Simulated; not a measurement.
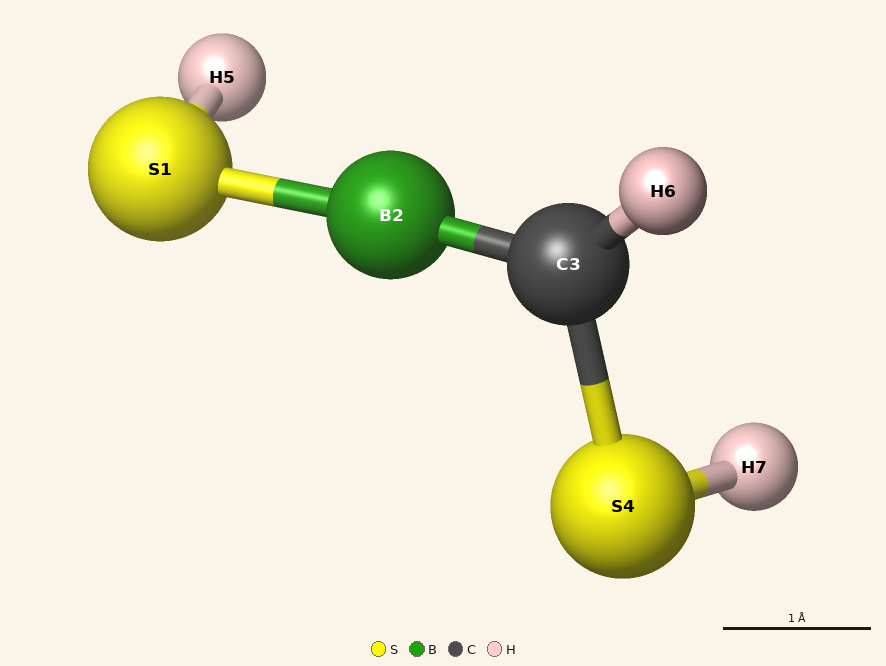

Atoms carry their numbers in the input. The computed structure is the end point of a PBE0-D4/def2-TZVP optimisation. No frequency run is at hand to confirm it as a minimum.

What are the angles B2–S1–H5, S1–B2–C3, B2–C3–S4, B2–C3–H6, S4–C3–H6, C3–S4–H7?

```csv
angle,degrees
B2–S1–H5,97.0
S1–B2–C3,175.5
B2–C3–S4,106.2
B2–C3–H6,133.5
S4–C3–H6,120.2
C3–S4–H7,99.9
```

Time and hardware: the PBE0-D4/def2-TZVP relaxation behind this (7 atoms in its input) took 55 s on 2 threads of Arm Neoverse V1. The host was shared, so the time is rough. The program was a development build.
